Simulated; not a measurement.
## CH₉AlN₂O: geometry relaxation

- system: CH₉AlN₂O
- method: RKS PBE-D4/6-31G*

The input holds or restrains some coordinates. It belongs to a series of runs on one base structure; here: pulled along the bonds that form and break, towards end A.

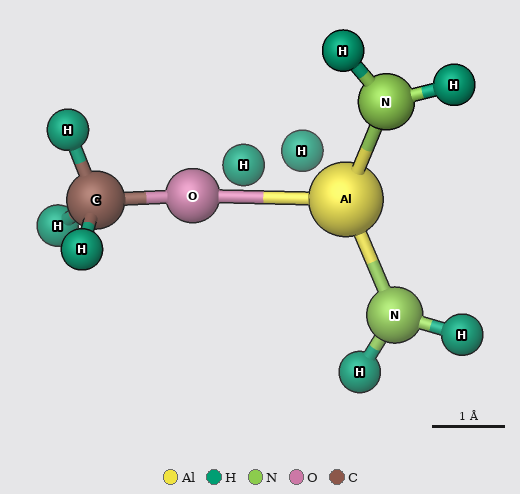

Fig. 1: The starting structure (ball-and-stick view, seen at a tilt). Sticks mark near contacts. Bond lengths as drawn: Al–N 1.78 Å, Al–O 2.18 Å, C–H 1.09 to 1.10 Å, C–O 1.39 Å and H–N 1.01 Å.

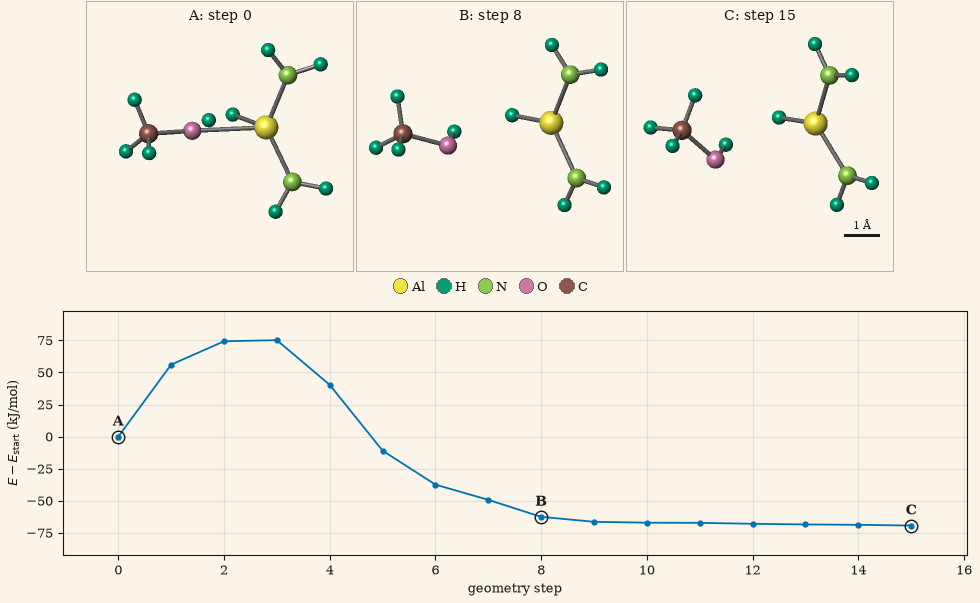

Fig. 2: Frames of the restrained relaxation (ball-and-stick view, seen at a tilt) above the curves, on which the letters mark them (the first geometry is step 0 here and step 1 in the log).

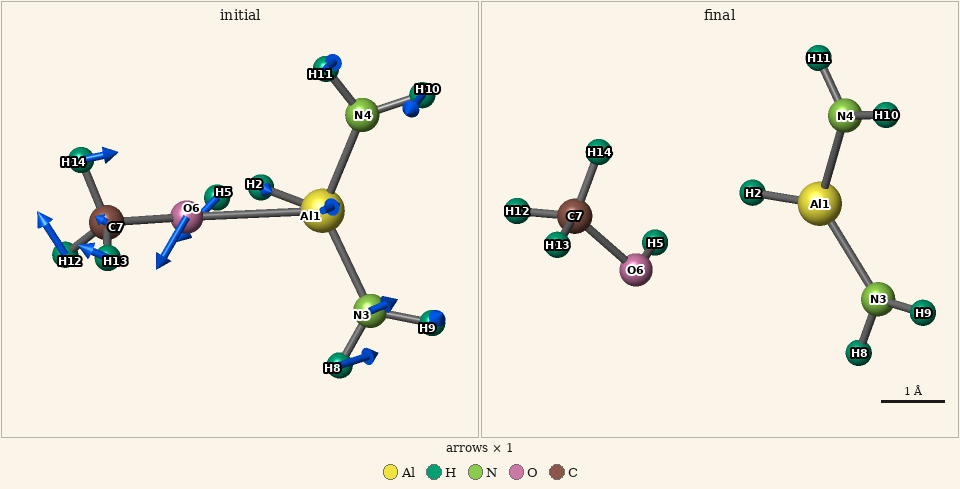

Fig. 3: Before (left) and after (right) the restrained relaxation, at one scale (ball-and-stick view, seen at a tilt). The blue arrows give the displacements, at true length. Over 15 geometry steps the energy falls by 69.2 kJ/mol. The largest force component goes from 2.3 to 0.76 eV/Å. The atom that moves furthest after the best rigid fit is H5 (1.03 Å). Largest moves by element: H 1.03 Å, O 0.98 Å, N 0.54 Å, Al 0.53 Å, C 0.22 Å. Among the contacts that change: Al1–O6 2.176 → 3.164 Å, Al1–H2 2.002 → 1.548 Å, H5–O6 1.283 → 0.978 Å, O6–C7 1.389 → 1.431 Å. New bonds form: Al1–H2 (2.00 → 1.55 Å), H5–O6 (1.28 → 0.98 Å). Bonds break: Al1–O6 (2.18 → 3.16 Å). Among the angles that change: H2–Al1–N3 109.5° → 119.8°, H2–Al1–N4 108.8° → 118.4°, N3–Al1–N4 130.0° → 121.4°. (Atoms are counted from 1 in the order of the input.)

The input and output of the run follow.

The input
```yaml
crystal:
  periodic: [false, false, false]
  atoms:
    - { symbol: Al, position_ang: [-0.7623, -0.7348, 0.0194] }
    - { symbol: H, position_ang: [0.9795, -1.5595, -0.5235] }
    - { symbol: "N", position_ang: [-1.8475, -0.6622, -1.3845] }
    - { symbol: "N", position_ang: [-1.1046, -1.18, 1.7045] }
    - { symbol: H, position_ang: [1.1801, -0.6066, -0.3886] }
    - { symbol: O, position_ang: [0.9275, 0.6269, -0.1441] }
    - { symbol: C, position_ang: [1.6919, 1.7826, -0.0435] }
    - { symbol: H, position_ang: [-1.6513, -0.1755, -2.2477] }
    - { symbol: H, position_ang: [-2.7459, -1.1147, -1.4678] }
    - { symbol: H, position_ang: [-1.791, -1.8393, 2.0413] }
    - { symbol: H, position_ang: [-0.578, -0.8345, 2.4965] }
    - { symbol: H, position_ang: [2.4091, 1.8276, -0.8714] }
    - { symbol: H, position_ang: [1.0486, 2.6652, -0.0947] }
    - { symbol: H, position_ang: [2.2437, 1.8049, 0.9042] }
basis:
  gaussian: { orbitals: "6-31G*" }
hamiltonian:
  xc: pbe
  dispersion: d4
relax:
  f_tol: 0.15
  max_steps: 25
  restrain:
    - { distance: [0, 5], at: 3.17, k: 30.0 }
    - { distance: [4, 1], at: 1.92, k: 30.0 }
    - { distance: [0, 1], at: 1.52, k: 30.0 }
    - { distance: [4, 5], at: 0.97, k: 30.0 }
```

Command:
```bash
dft run input.yaml --threads 2 --pin off --max-ram 3072MiB --backend cpu --events-out ev --progress --plain --runs-dir out
```

What the program printed
```
The last accepted step is kept in [file] (removed where the run ends without a failure and the disk answers)
Engine: dft, aarch64-unknown-linux-gnu
Functional definition: PBE
  parameter kappa = 0.804
  parameter beta = 0.06672455060314922
  exchange = pbe_x(kappa = kappa, mu = beta*pi^2/3)
  correlation = pbe_c(beta = beta)
1278 factors; their error is unknown
mean field evaluation 1: about -12774.4462 eV, gradient 1.0e2 eV
mean field evaluation 2: about -12704.4137 eV, gradient 1.9e2 eV
mean field evaluation 4: about -12795.0724 eV, gradient 2.3e1 eV
mean field evaluation 8: about -12796.0544 eV, gradient 2.2e-1 eV
mean field evaluation 16: about -12796.0060 eV, gradient 2.1e-4 eV
mean field -12796.00602122 eV, -470.2445478353 hartree, gradient 5.4e-5 eV, S^2 0.000000; 0 other end points of the search recorded, 0 dependent functions left out
the calculation of the forces begins
reference -12796.00606672 eV, -470.2445495076 hartree; 25, 25 occupied and 72, 72 virtual orbitals, 1278 factors
relax step   1: F+E_penalty+E_count = -12796.24246881 eV  Δ(F+E_penalty+E_count) = +0.000e0 eV  max|allowed force component| = 2.272e0 eV/Å  E_restraint = 32.93149814 eV  max|allowed force component, restraints' pulls added| = 3.615e1 eV/Å  Δτ_max = 0.0000 Å  (27 SCF iters, accepted)
  distance Al 0 - O 5 = 2.1763 Å
  distance H 4 - H 1 = 0.9831 Å
  distance Al 0 - H 1 = 2.0022 Å
  distance H 4 - O 5 = 1.2826 Å
these checks for a lower state are left out or cut short: starts, cluster_reference, orbital_swaps, neighbouring_geometries, increment
1278 factors; their error is unknown
mean field -12795.43847816 eV, -470.2236910128 hartree, gradient 2.3e-5 eV, S^2 0.000000; 0 other end points of the search recorded, 0 dependent functions left out
[... from here on the field's lines of each further geometry are left out, up to the last ...]
relax step   2: F+E_penalty+E_count = -12795.66069722 eV  Δ(F+E_penalty+E_count) = +5.818e-1 eV  max|allowed force component| = 5.920e0 eV/Å  E_restraint = 15.63280041 eV  max|allowed force component, restraints' pulls added| = 2.325e1 eV/Å  Δτ_max = 0.1934 Å  (34 SCF iters, accepted)
relax step   3: F+E_penalty+E_count = -12795.47228907 eV  Δ(F+E_penalty+E_count) = +1.884e-1 eV  max|allowed force component| = 6.452e0 eV/Å  E_restraint = 5.48696667 eV  max|allowed force component, restraints' pulls added| = 1.205e1 eV/Å  Δτ_max = 0.1933 Å  (33 SCF iters, accepted)
relax step   4: F+E_penalty+E_count = -12795.46325678 eV  Δ(F+E_penalty+E_count) = +9.032e-3 eV  max|allowed force component| = 5.812e0 eV/Å  E_restraint = 1.42273692 eV  max|allowed force component, restraints' pulls added| = 5.596e0 eV/Å  Δτ_max = 0.1921 Å  (26 SCF iters, accepted)
relax step   5: F+E_penalty+E_count = -12795.82436613 eV  Δ(F+E_penalty+E_count) = -3.611e-1 eV  max|allowed force component| = 2.559e0 eV/Å  E_restraint = 0.18778253 eV  max|allowed force component, restraints' pulls added| = 2.052e0 eV/Å  Δτ_max = 0.1923 Å  (29 SCF iters, accepted)
relax step   6: F+E_penalty+E_count = -12796.35542680 eV  Δ(F+E_penalty+E_count) = -5.311e-1 eV  max|allowed force component| = 1.453e0 eV/Å  E_restraint = 0.04903301 eV  max|allowed force component, restraints' pulls added| = 1.303e0 eV/Å  Δτ_max = 0.1942 Å  (28 SCF iters, accepted)
relax step   7: F+E_penalty+E_count = -12796.62968856 eV  Δ(F+E_penalty+E_count) = -2.743e-1 eV  max|allowed force component| = 1.215e0 eV/Å  E_restraint = 0.02026973 eV  max|allowed force component, restraints' pulls added| = 1.215e0 eV/Å  Δτ_max = 0.1965 Å  (29 SCF iters, accepted)
relax step   8: F+E_penalty+E_count = -12796.75247768 eV  Δ(F+E_penalty+E_count) = -1.228e-1 eV  max|allowed force component| = 8.301e-1 eV/Å  E_restraint = 0.01660656 eV  max|allowed force component, restraints' pulls added| = 8.301e-1 eV/Å  Δτ_max = 0.1998 Å  (27 SCF iters, accepted)
relax step   9: F+E_penalty+E_count = -12796.88974535 eV  Δ(F+E_penalty+E_count) = -1.373e-1 eV  max|allowed force component| = 7.643e-1 eV/Å  E_restraint = 0.01424480 eV  max|allowed force component, restraints' pulls added| = 2.363e-1 eV/Å  Δτ_max = 0.2000 Å  (34 SCF iters, accepted)
relax step  10: F+E_penalty+E_count = -12796.92980550 eV  Δ(F+E_penalty+E_count) = -4.006e-2 eV  max|allowed force component| = 7.721e-1 eV/Å  E_restraint = 0.01363331 eV  max|allowed force component, restraints' pulls added| = 2.060e-1 eV/Å  Δτ_max = 0.2000 Å  (28 SCF iters, accepted)
relax step  11: F+E_penalty+E_count = -12796.93709756 eV  Δ(F+E_penalty+E_count) = -7.292e-3 eV  max|allowed force component| = 7.558e-1 eV/Å  E_restraint = 0.01372202 eV  max|allowed force component, restraints' pulls added| = 5.816e-2 eV/Å  Δτ_max = 0.1137 Å  (29 SCF iters, accepted)
relax step  12: F+E_penalty+E_count = -12796.93817002 eV  Δ(F+E_penalty+E_count) = -1.072e-3 eV  max|allowed force component| = 7.684e-1 eV/Å  E_restraint = 0.01444087 eV  max|allowed force component, restraints' pulls added| = 3.430e-1 eV/Å  Δτ_max = 0.1984 Å  (28 SCF iters, accepted)
relax step  13: F+E_penalty+E_count = -12796.94598886 eV  Δ(F+E_penalty+E_count) = -7.819e-3 eV  max|allowed force component| = 7.685e-1 eV/Å  E_restraint = 0.01334005 eV  max|allowed force component, restraints' pulls added| = 1.797e-1 eV/Å  Δτ_max = 0.0709 Å  (30 SCF iters, accepted)
relax step  14: F+E_penalty+E_count = -12796.95116365 eV  Δ(F+E_penalty+E_count) = -5.175e-3 eV  max|allowed force component| = 7.720e-1 eV/Å  E_restraint = 0.01332653 eV  max|allowed force component, restraints' pulls added| = 6.974e-2 eV/Å  Δτ_max = 0.1361 Å  (28 SCF iters, accepted)
relax step  15: F+E_penalty+E_count = -12796.95422296 eV  Δ(F+E_penalty+E_count) = -3.059e-3 eV  max|allowed force component| = 7.572e-1 eV/Å  E_restraint = 0.01426099 eV  max|allowed force component, restraints' pulls added| = 2.615e-1 eV/Å  Δτ_max = 0.1953 Å  (27 SCF iters, accepted)
the calculation of the forces begins
reference -12796.75868951 eV, -470.2722078850 hartree; 25, 25 occupied and 72, 72 virtual orbitals, 1278 factors
relax step  16: F+E_penalty+E_count = -12796.96015307 eV  Δ(F+E_penalty+E_count) = -5.930e-3 eV  max|allowed force component| = 7.618e-1 eV/Å  E_restraint = 0.01357962 eV  max|allowed force component, restraints' pulls added| = 1.437e-1 eV/Å  Δτ_max = 0.0704 Å  (29 SCF iters, accepted)
  distance Al 0 - O 5 = 3.1642 Å
  distance H 4 - H 1 = 1.9241 Å
  distance Al 0 - H 1 = 1.5481 Å
  distance H 4 - O 5 = 0.9781 Å
1278 factors; their error is unknown
mean field evaluation 128: about -12796.7586 eV, gradient 9.9e-6 eV
mean field -12796.75864686 eV, -470.2722063174 hartree, gradient 9.9e-6 eV, S^2 0.000000; 1 other end points of the search recorded, 0 dependent functions left out
the calculation of the forces begins
reference -12796.75868951 eV, -470.2722078850 hartree; 25, 25 occupied and 72, 72 virtual orbitals, 1278 factors
Total energy: -12796.96019572 eV, -470.2796131015 hartree
Atom 0 at    -0.735672    -1.256169    -0.080910 Å, force    -0.707450     0.286344     0.227199 eV/Å
Atom 1 at     0.726322    -1.501625    -0.526891 Å, force     0.761822    -0.213591    -0.230566 eV/Å
Atom 2 at    -2.036868    -1.164290    -1.308505 Å, force    -0.004732     0.000411    -0.028712 eV/Å
Atom 3 at    -1.104101    -1.257752     1.673875 Å, force     0.019177     0.013739     0.017557 eV/Å
Atom 4 at     1.349968     0.274929    -0.923391 Å, force     0.104286    -0.124994    -0.035736 eV/Å
Atom 5 at     1.060378     1.209203    -0.922620 Å, force    -0.064234     0.126354     0.188658 eV/Å
Atom 6 at     1.851826     1.891711     0.055340 Å, force     0.016830    -0.093121    -0.031547 eV/Å
Atom 7 at    -1.843094    -1.000669    -2.296026 Å, force     0.000508    -0.002421     0.012541 eV/Å
Atom 8 at    -3.022672    -0.991954    -1.116908 Å, force     0.008563    -0.002042     0.010666 eV/Å
Atom 9 at    -2.010259    -1.070926     2.101773 Å, force     0.036446    -0.002566    -0.023307 eV/Å
Atom 10 at    -0.404597    -1.434381     2.394080 Å, force    -0.025741     0.004132    -0.021914 eV/Å
Atom 11 at     2.927912     1.940499    -0.229613 Å, force    -0.143731    -0.018115     0.036859 eV/Å
Atom 12 at     1.465570     2.922172     0.110037 Å, force     0.004951    -0.018531     0.004763 eV/Å
Atom 13 at     1.775085     1.439352     1.069858 Å, force    -0.006694     0.044401    -0.126460 eV/Å
Dipole moment:    -0.019171     0.022123     0.267374 e Å
```

Trajectory as extended XYZ (Å, eV, eV/Å), 8 of the 16 frames kept, from step=1 to step=16
```
14
Properties=species:S:1:pos:R:3:forces:R:3 step=1 energy=-12796.24247
Al   -0.7623   -0.7348    0.0194    2.2718   1.0793  -0.3216
H     0.9795   -1.5595   -0.5235   -0.6304   0.3098   0.1797
N    -1.8475   -0.6622   -1.3845   -0.0862  -0.0202   0.1235
N    -1.1046   -1.1800    1.7045   -0.1356   0.0439   0.0359
H     1.1801   -0.6066   -0.3886    0.5976  -0.1175  -0.1602
O     0.9275    0.6269   -0.1441   -2.2347  -1.9624  -0.0001
C     1.6919    1.7826   -0.0435    0.0261   0.0511   0.1192
H    -1.6513   -0.1755   -2.2477    0.3002   0.1755  -0.2627
H    -2.7459   -1.1147   -1.4678   -0.4220  -0.1836   0.1443
H    -1.7910   -1.8393    2.0413   -0.3866  -0.2512  -0.0246
H    -0.5780   -0.8345    2.4965    0.3066   0.1727   0.1063
H     2.4091    1.8276   -0.8714    0.2911   0.1199  -0.2673
H     1.0486    2.6652   -0.0947   -0.1772   0.4249  -0.0082
H     2.2437    1.8049    0.9042    0.2792   0.1579   0.3358
14
Properties=species:S:1:pos:R:3:forces:R:3 step=3 energy=-12795.47229
Al   -0.8341   -1.0907   -0.0229    2.4975   0.3564  -0.5312
H     0.6791   -1.7546   -0.4936   -0.4578   0.4761   0.1504
N    -1.8675   -0.6677   -1.3890   -0.4448   0.0386  -0.0587
N    -1.1220   -1.1892    1.7162   -0.3909   0.0309   0.3178
H     1.3059   -0.2468   -0.3511    1.4277   0.6836  -0.0320
O     1.1229    0.7231   -0.1863   -6.4519  -6.0406  -0.3504
C     1.7515    1.8398   -0.0415    2.7908   2.3073   0.0883
H    -1.6421   -0.1752   -2.2484    0.2504  -0.0824  -0.0105
H    -2.7643   -1.1147   -1.4737   -0.8010  -0.0194  -0.1650
H    -1.8033   -1.8457    2.0552   -0.5699  -0.3149   0.4965
H    -0.5707   -0.8313    2.4918    0.1559   0.0242  -0.1630
H     2.4358    1.8534   -0.8809    1.2520   1.3141  -0.3916
H     1.0459    2.6770   -0.0948   -0.0703   0.3665   0.0158
H     2.2627    1.8228    0.9190    0.8123   0.8596   0.6337
14
Properties=species:S:1:pos:R:3:forces:R:3 step=5 energy=-12795.82437
Al   -0.9559   -1.4538   -0.0514    1.1565   1.7780  -0.0285
H     0.4996   -1.8388   -0.4709    0.7484  -0.3930  -0.2736
N    -1.9297   -0.7195   -1.3752   -0.6722  -0.5400   0.2773
N    -1.1958   -1.2394    1.7203   -0.7645  -0.5362  -0.0686
H     1.4779   -0.1672   -0.3665    0.8584   1.5670   0.2763
O     1.1515    0.7765   -0.2505   -2.5594  -1.9172  -0.2220
C     1.8679    1.9565   -0.0455    0.3760  -1.1855  -0.2654
H    -1.6241   -0.2335   -2.2218    0.2098  -0.3702   0.1788
H    -2.8725   -1.0835   -1.4964   -0.3708   0.3686  -0.2262
H    -1.8794   -1.8635    2.1400   -0.2405   0.1066   0.5476
H    -0.5755   -0.8607    2.4402    0.0799  -0.1917  -0.4039
H     2.5786    2.0352   -0.8795    0.5610   0.7418   0.1175
H     1.1091    2.7544   -0.0883    0.1968   0.1447   0.0081
H     2.3483    1.9375    0.9457    0.4207   0.4271   0.0825
14
Properties=species:S:1:pos:R:3:forces:R:3 step=7 energy=-12796.62969
Al   -0.9090   -1.4441   -0.0429   -0.7512   0.9791   0.2083
H     0.5758   -1.6215   -0.4422    0.7864  -0.2664  -0.2216
N    -2.0417   -0.9310   -1.3616   -0.9207  -0.4015   0.2465
N    -1.3461   -1.4111    1.7194   -0.3348  -0.4210  -0.1208
H     1.5674    0.0335   -0.3722    0.2539   0.5821   0.0682
O     1.1451    0.9256   -0.4136   -0.2867  -0.2706  -0.0117
C     1.9994    2.0156   -0.0788   -0.0903  -0.1288  -0.1368
H    -1.7019   -0.5893   -2.2676   -0.1565  -0.2544   0.2101
H    -3.0887   -0.9967   -1.3429    1.2150   0.2352  -0.0829
H    -2.1400   -1.8877    2.1692    0.3165   0.3487  -0.1496
H    -0.6597   -1.1224    2.4213   -0.0653  -0.2048  -0.1059
H     2.8147    2.1839   -0.8218   -0.1162  -0.1001   0.1176
H     1.3320    2.8975   -0.1007    0.2032  -0.0229   0.0526
H     2.4526    1.9479    0.9345   -0.0534  -0.0745  -0.0739
14
Properties=species:S:1:pos:R:3:forces:R:3 step=10 energy=-12796.92981
Al   -0.8482   -1.3011   -0.0371   -0.7721   0.1620   0.1871
H     0.6444   -1.4689   -0.4176    0.7467  -0.1520  -0.1925
N    -2.0796   -1.1820   -1.3336   -0.0196   0.0099   0.0019
N    -1.3302   -1.4818    1.6794   -0.0008   0.0005  -0.0173
H     1.3817    0.2993   -0.5762    0.1178  -0.1525  -0.0184
O     1.0289    1.2080   -0.5286   -0.2380   0.1049   0.0024
C     2.0563    2.0612   -0.0394   -0.0149  -0.0126   0.0273
H    -1.8278   -1.0585   -2.3122    0.0242   0.0128  -0.0474
H    -3.0736   -0.9940   -1.2086    0.0319  -0.0123   0.0348
H    -2.2737   -1.4834    2.0643    0.0197   0.0396  -0.0575
H    -0.6480   -1.5468    2.4309    0.0497  -0.0123   0.0724
H     2.9198    2.1198   -0.7316    0.0491   0.0164  -0.0178
H     1.6213    3.0693    0.0502   -0.0102  -0.0045  -0.0064
H     2.4286    1.7590    0.9603    0.0165   0.0001   0.0314
14
Properties=species:S:1:pos:R:3:forces:R:3 step=12 energy=-12796.93817
Al   -0.8006   -1.3022   -0.0644   -0.6719   0.2230   0.1711
H     0.6741   -1.5016   -0.4924    0.7684  -0.1805  -0.2159
N    -2.0692   -1.2048   -1.3274   -0.0049   0.0175   0.0164
N    -1.2310   -1.4012    1.6715   -0.2782   0.0629   0.1080
H     1.3375    0.2926   -0.7125    0.1172  -0.0859  -0.0191
O     1.0113    1.2145   -0.6858    0.1351   0.2459   0.2290
C     1.9895    2.0053    0.0095    0.0085  -0.2358  -0.0286
H    -1.8517   -1.0429   -2.3105   -0.0165   0.0023   0.0356
H    -3.0581   -1.0280   -1.1535    0.0233  -0.0076  -0.0287
H    -2.1704   -1.2389    2.0501    0.2876  -0.0524  -0.0684
H    -0.5599   -1.5249    2.4285   -0.0279   0.0097  -0.0342
H     2.9575    2.0776   -0.5471   -0.2590  -0.0622   0.1328
H     1.5686    3.0200    0.0898    0.0005  -0.0120   0.0101
H     2.2025    1.6346    1.0442   -0.0822   0.0751  -0.3080
14
Properties=species:S:1:pos:R:3:forces:R:3 step=14 energy=-12796.95116
Al   -0.7683   -1.2820   -0.0623   -0.7346   0.2465   0.2054
H     0.7033   -1.5014   -0.4895    0.7720  -0.1828  -0.2198
N    -2.0448   -1.1754   -1.3155    0.0057   0.0030  -0.0180
N    -1.1875   -1.3546    1.6787    0.0289   0.0138   0.0229
H     1.3259    0.2909   -0.8105    0.1135  -0.1252  -0.0337
O     1.0234    1.2207   -0.7999   -0.1034   0.0897   0.1000
C     1.9313    1.9567    0.0204   -0.0225  -0.0452  -0.0095
H    -1.8324   -1.0089   -2.2986    0.0009   0.0001   0.0112
H    -3.0344   -1.0056   -1.1420    0.0103  -0.0027   0.0078
H    -2.1115   -1.1947    2.0768    0.0103   0.0050  -0.0048
H    -0.5036   -1.4891    2.4225   -0.0165  -0.0014  -0.0301
H     2.9503    2.0120   -0.4202   -0.0572  -0.0150   0.0288
H     1.5334    2.9818    0.0887    0.0070  -0.0067   0.0095
H     2.0147    1.5497    1.0514   -0.0145   0.0210  -0.0697
14
Properties=species:S:1:pos:R:3:forces:R:3 step=16 energy=-12796.96015
Al   -0.7357   -1.2562   -0.0809   -0.7075   0.2863   0.2272
H     0.7263   -1.5016   -0.5269    0.7618  -0.2136  -0.2306
N    -2.0369   -1.1643   -1.3085   -0.0047   0.0004  -0.0287
N    -1.1041   -1.2578    1.6739    0.0192   0.0137   0.0176
H     1.3500    0.2749   -0.9234    0.1043  -0.1250  -0.0357
O     1.0604    1.2092   -0.9226   -0.0642   0.1264   0.1887
C     1.8518    1.8917    0.0553    0.0168  -0.0931  -0.0315
H    -1.8431   -1.0007   -2.2960    0.0005  -0.0024   0.0125
H    -3.0227   -0.9920   -1.1169    0.0086  -0.0020   0.0107
H    -2.0103   -1.0709    2.1018    0.0364  -0.0026  -0.0233
H    -0.4046   -1.4344    2.3941   -0.0257   0.0041  -0.0219
H     2.9279    1.9405   -0.2296   -0.1437  -0.0181   0.0369
H     1.4656    2.9222    0.1100    0.0050  -0.0185   0.0048
H     1.7751    1.4394    1.0699   -0.0067   0.0444  -0.1265
```

Key numbers

| quantity | value |
| --- | --- |
| outcome | converged under the restraints of the input |
| total energy | −12796.9602 eV |
| mean-field energy | −12796.7587 eV |
| largest force (length of the vector) at the end, held atoms and coordinates included | 0.824 eV/Å |
| hardware | 2 threads of Arm Neoverse V1, 16 GiB of memory available, shared host |
| wall time | 42 s (CPU time 81 s) |
| peak memory | 0.15 GiB |
